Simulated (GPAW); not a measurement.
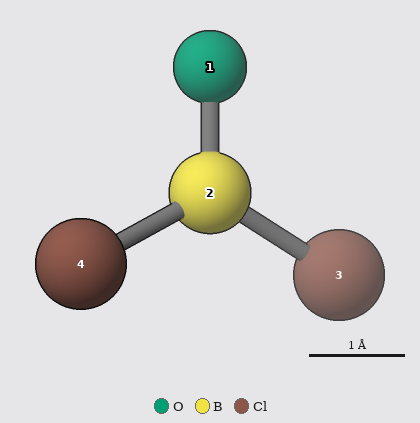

**Figure 1.** The structure as given in the input (ball-and-stick view, seen at a tilt; atoms are numbered from 1 in the order of the input).

**Run report: BCl2O, property calculation**

The run: property calculation of BCl2O, multiplicity 2, SMILES [O]B(Cl)Cl. Method and program: PBE/real-space grid, UKS, scalar-relativistic datasets (GPAW 26.7.0).

The geometry comes from this level: PBE0-D4/def2-TZVP.

The input (bcl2o.py):
```python
import numpy as np
from ase.io.zmatrix import parse_zmatrix
from ase.units import Debye
from gpaw import GPAW

# Atomic positions
zmat = """
O
B 1 r2
Cl 2 r3 1 a3
Cl 2 r4 1 a4 3 d4
"""
values = dict(r2=1.327637, r3=1.744041, a3=117.69628, r4=1.74405, a4=117.69969, d4=179.99788)
molecule = parse_zmatrix(zmat, defs=values)
molecule.center(vacuum=4.5)
molecule.set_initial_magnetic_moments([0.25, 0.25, 0.25, 0.25])

# GPAW settings
calc = GPAW(mode='fd',
            h=0.18,
            xc='PBE',
            occupations={'name': 'fermi-dirac', 'width': 0.0, 'fixmagmom': True},
            maxiter=150,
            symmetry='off',
            txt='-')
molecule.calc = calc

energy = molecule.get_potential_energy()
print(f'Energy                  {energy:.5f} eV')
forces = molecule.get_forces()
print('Forces (eV/Ang)')
for symbol, f in zip(molecule.symbols, forces):
    print(f'{symbol:2} {f[0]:9.4f} {f[1]:9.4f} {f[2]:9.4f}')
dipole = molecule.get_dipole_moment() / Debye
print(f'Dipole = {np.linalg.norm(dipole):.3f} D')
print('Moments:', molecule.get_magnetic_moments().round(3))
```

Launched with:
```bash
OMP_NUM_THREADS=1 python bcl2o.py
```

What the program printed:
```
__  _  _
 | _ |_)|_||  |
 |__||  | ||/\| - 26.7.0

units:  Angstrom and eV
cores:  1
OpenMP: False

Versions:
  Python: 3.12.14
  ASE:    3.29.0
  Numpy:  2.5.5
  Scipy:  1.18.1
  Libxc:  7.0.0

        _gpaw.cpython-312-x86_64-linux-gnu.so

Input parameters:
  mode=FD(),
  h=0.18,
  maxiter=150,
  occupations=Occupations(name='fermi-dirac', width=0.0, fixmagmom=True),
  symmetry=Symmetry(point_group=False, time_reversal=False),
  xc=XC(name='PBE')

Diagonalizing LCAO Hamiltonian
Converting LCAO to fd mode
        .--------------------------.
       /|                          |
      / |                          |
     /  |                          |
    /   |                          |
   /    |                          |
  /     |                          |
 *      |                          |
 |      |            Cl            |
 |      |      O   B               |
 |      |           Cl             |
 |      .--------------------------.
 |     /                          /
 |    /                          /
 |   /                          /
 |  /                          /
 | /                          /
 |/                          /
 *--------------------------*

Atoms  # Å, Bohr magnetons
|   | symbol |        x |        y |        z |    initial magnetic moments |
|---|--------|----------|----------|----------|-----------------------------|
| 0 |      O | 4.500000 | 6.044175 | 4.500000 | ( 0.0000,  0.0000,  0.2500) |
| 1 |      B | 5.827637 | 6.044175 | 4.500000 | ( 0.0000,  0.0000,  0.2500) |
| 2 |     Cl | 6.638240 | 7.588391 | 4.500000 | ( 0.0000,  0.0000,  0.2500) |
| 3 |     Cl | 6.638336 | 4.500000 | 4.500057 | ( 0.0000,  0.0000,  0.2500) |

Unit cell  # Å
| periodic |         x |         y |        z |   lengths |    angles |
|----------|-----------|-----------|----------|-----------|-----------|
|       no | 11.138336 |  0.000000 | 0.000000 | 11.138336 | 90.000000 |
|       no |  0.000000 | 12.088391 | 0.000000 | 12.088391 | 90.000000 |
|       no |  0.000000 |  0.000000 | 9.000057 |  9.000057 | 90.000000 |

Number of symmetries: 1
Symmetry operations  # r_c * U_cc + t_c -> r_c
|   | kind |            matrix            |
|---|------|------------------------------|
| 0 |  E   |  1, 0, 0,  0, 1, 0,  0, 0, 1 |

BZ-sampling:
  Number of BZ points: 1
  Number of IBZ points: 1

  Monkhorst-Pack size: [1, 1, 1]
  Monkhorst-Pack shift: [0, 0, 0]

K-points  # in reciprocal-cell coordinates
|   |                                coordinates |     weight |
|---|--------------------------------------------|------------|
| 0 | (  0.00000000,   0.00000000,   0.00000000) | 1.00000000 |

Uniform wave function grid shape: (np.int64(59), np.int64(67), np.int64(51))
Spin-components: 2 (collinear spins)
Bands:           16
Projectors:      20
Spin-degeneracy: 1
Datatype:        float64

  Storage: CPU
  Wave functions: 51_610_368 bytes (51_610_368 per core)

Parallelization:
  kpt:    1
  domain: 1
  band:   1

Density:
  Valence electrons: 23.0
  Components: 2
  Grid points: [60 68 52]
  Charge: 0.0  # |e|

Potential:
  Grid points: [60 68 52]

species:
  O:
    name:    Oxygen
    Z:       8.0
    valence: 6
    core:    2
    charge:  0.0  # [|e|]
    file:    O.PBE.gz
    compensation charges:
      type: gauss
      rc: 0.21  # [Å]
      lmax: 2
    cutoffs:
      filter: 1.17  # [Å]
      core: 0.83  # [Å]
    projectors
    | kind |    occ | energy [eV] | rcut [Å] |
    |------|--------|-------------|----------|
    |   2s |  2.000 |     -23.961 |    0.688 |
    |   2p |  4.000 |      -9.029 |    0.598 |
    |    s |        |       3.251 |    0.688 |
    |    p |        |      18.182 |    0.598 |
    |    d |        |       0.000 |    0.619 |

    Using partial waves for O as LCAO basis

  B:
    name:    Boron
    Z:       5.0
    valence: 3
    core:    2
    charge:  0.0  # [|e|]
    file:    B.PBE.gz
    compensation charges:
      type: gauss
      rc: 0.20  # [Å]
      lmax: 2
    cutoffs:
      filter: 1.14  # [Å]
      core: 1.38  # [Å]
    projectors
    | kind |    occ | energy [eV] | rcut [Å] |
    |------|--------|-------------|----------|
    |   2s |  2.000 |      -9.443 |    0.635 |
    |   2p |  1.000 |      -3.606 |    0.635 |
    |    s |        |      17.768 |    0.635 |
    |    p |        |      23.605 |    0.635 |
    |    d |        |       0.000 |    0.635 |

    Using partial waves for B as LCAO basis

  Cl:
    name:    Chlorine
    Z:       17.0
    valence: 7
    core:    10
    charge:  0.0  # [|e|]
    file:    Cl.PBE.gz
    compensation charges:
      type: gauss
      rc: 0.25  # [Å]
      lmax: 2
    cutoffs:
      filter: 1.40  # [Å]
      core: 1.49  # [Å]
    projectors
    | kind |    occ | energy [eV] | rcut [Å] |
    |------|--------|-------------|----------|
    |   3s |  2.000 |     -20.689 |    0.794 |
    |   3p |  5.000 |      -8.594 |    0.794 |
    |    s |        |       6.523 |    0.794 |
    |    p |        |      18.617 |    0.794 |
    |    d |        |       0.000 |    0.794 |

    Using partial waves for Cl as LCAO basis

Reference energy: -27820.240660  # eV

eigensolver:
  PPCG
  Converge bands: occupied
  niter=2

density mixing:
  MSR1-Mixer
  Pratt-step length: 0.05
  Maximum mixing coefficient: 0.75
  Old densities: 10
  SVD Regularization: 0.005
  Good broyden scale: 1.0
  Trust region scale: 1.0
  Backstep threshold: 4.0
  History deletion threshold: 6.0
  Fourier metric: weight=20.0, sigma=0.015

occupation numbers:
  Fixed magnetic moment: 1.000
  # Zero width

FastPoissonSolver using
    Stencil: 6*3+1=19 point O(h^6) finite-difference Laplacian
    FFT axes: []
    FST axes: [np.int64(2), np.int64(0), np.int64(1)]

xc functional:
  name: PBE with 2 nearest neighbor stencil
interpolation: tri-quintic # 5. degree polynomial

Initialization done in: 2.536 s

convergence criteria:
- Maximum [total energy] change in last 3 cyles: 0.0005 eV / valence electron
- Maximum integral of absolute [dens]ity change: 0.0001 electrons / valence electron
- Maximum integral of absolute [eigenst]ate change: 4e-08 eV^2 / valence electron
maximum number of iterations: 150

SCF iterations
|iter     |     time |      energy | eigst |  dens |  magmom |
|---------|----------|-------------|-------|-------|---------|
|iter:   1| 00:00:04 |  -20.436024 | +0.92 |       |  +0.9959|
|iter:   2| 00:00:06 |  -19.624010 | -0.12 | -0.78 |  +0.9961|
|iter:   3| 00:00:08 |  -18.959615 | +0.08 | -0.85 |  +0.9974|
|iter:   4| 00:00:11 |  -18.767386 | -0.34 | -0.96 |  +0.9980|
|iter:   5| 00:00:13 |  -18.877102 | -0.54 | -1.17 |  +0.9994|
|iter:   6| 00:00:15 |  -18.885443 | -1.12 | -1.60 |  +0.9998|
|iter:   7| 00:00:18 |  -18.892387 | -2.03 | -1.83 |  +1.0000|
|iter:   8| 00:00:20 |  -18.892694c| -2.14 | -2.22 |  +1.0000|
|iter:   9| 00:00:23 |  -18.892885c| -3.11 | -2.73 |  +1.0000|
|iter:  10| 00:00:25 |  -18.892906c| -3.78 | -3.18 |  +1.0000|
|iter:  11| 00:00:27 |  -18.892910c| -4.55 | -3.56 |  +1.0000|
|iter:  12| 00:00:29 |  -18.892911c| -5.02 | -3.95 |  +1.0000|
|iter:  13| 00:00:31 |  -18.892911c| -5.91 | -4.41c|  +1.0000|
|iter:  14| 00:00:33 |  -18.892911c| -6.38 | -4.75c|  +1.0000|
|iter:  15| 00:00:35 |  -18.892911c| -7.09 | -5.19c|  +1.0000|
|iter:  16| 00:00:37 |  -18.892911c| -7.60c| -5.50c|  +1.0000|

Converged in 16 steps
SCF loop duration: 34.286 s (2.143 s/step)
Energy contributions relative to reference atoms: (reference = -27820.240660)

Energy contributions:
  Kinetic:          22.574056
  Coulomb:         -24.503843
  Zero:              0.808072
  External:          0.000000
  Xc:              -17.771196
  Entropy:           0.000000
  Spinorbit:         0.000000
  ----------------------------
  Free energy:     -18.892911
  Extrapolated:    -18.892911

dipole moment: (0.257602, 0.000013, -0.000002)  # |e|*Ang

Total magnetic moment: (0.000000, 0.000000, 1.000000)

Local magnetic moments
|        x |        y |         z |
|----------|----------|-----------|
| 0.000000 | 0.000000 |  0.447549 |  # O    0
| 0.000000 | 0.000000 | -0.013168 |  # B    1
| 0.000000 | 0.000000 |  0.065372 |  # Cl   2
| 0.000000 | 0.000000 |  0.065359 |  # Cl   3

Fermi levels: -4.283, -7.605
Eigenvalues  # (at kpt = [0.000, 0.000, 0.000])
| band index |      eig [eV] | occ [0-1] |      eig [eV] | occ [0-1] |
|------------|---------------|-----------|---------------|-----------|
|          0 |       -25.988 |     1.000 |       -24.907 |     1.000 |
|        ... |               |           |               |           |
|          4 |       -12.180 |     1.000 |       -11.634 |     1.000 |
|          5 |       -11.238 |     1.000 |       -10.867 |     1.000 |
|          6 |       -10.558 |     1.000 |       -10.397 |     1.000 |
|          7 |        -9.401 |     1.000 |        -8.742 |     1.000 |
|          8 |        -9.018 |     1.000 |        -8.701 |     1.000 |
|          9 |        -8.754 |     1.000 |        -8.552 |     1.000 |
|         10 |        -8.596 |     1.000 |        -8.270 |     1.000 |
|         11 |        -8.313 |     1.000 |        -6.940 |     0.000 |
|         12 |        -1.626 |     0.000 |        -1.584 |     0.000 |
|         13 |        -0.526 |     0.000 |        -0.489 |     0.000 |
|         14 |         0.338 |     0.000 |         0.381 |     0.000 |
|         15 |         0.761 |     0.000 |         0.820 |     0.000 |

Gap: 5.314 eV
Transition (v -> c):
  (s=1, k=0, n=11, [0.00, 0.00, 0.00]) -> (s=0, k=0, n=12, [0.00, 0.00, 0.00])
No difference between direct/indirect transitions
vacuum-level: 0.000  # V
Energy                  -18.89291 eV

Forces  # eV/Ang
|        x |        y |        z |
|----------|----------|----------|
|  0.36632 | -0.00005 |  0.00009 |  # O    0
| -0.71710 | -0.00018 |  0.00015 |  # B    1
|  0.20397 |  0.35741 |  0.00000 |  # Cl   2
|  0.20366 | -0.35718 | -0.00007 |  # Cl   3

Force computation time: 0.062  # s
Forces (eV/Ang)
O     0.3663   -0.0000    0.0001
B    -0.7171   -0.0002    0.0001
Cl    0.2040    0.3574    0.0000
Cl    0.2037   -0.3572   -0.0001
Dipole = 1.237 D
Moments: [ 0.448 -0.013  0.065  0.065]
```

Key numbers:

| quantity | value |
| --- | --- |
| outcome | converged |
| energy relative to the program's reference atoms | −18.8929 eV |
| largest force | 0.717 eV/Å |
| dipole moment | 1.24 D |
| hardware | 1 thread of Intel Xeon (Granite Rapids), 64 GiB of memory available, shared host |
| wall time | 37 s |
| peak memory | 0.74 GiB |
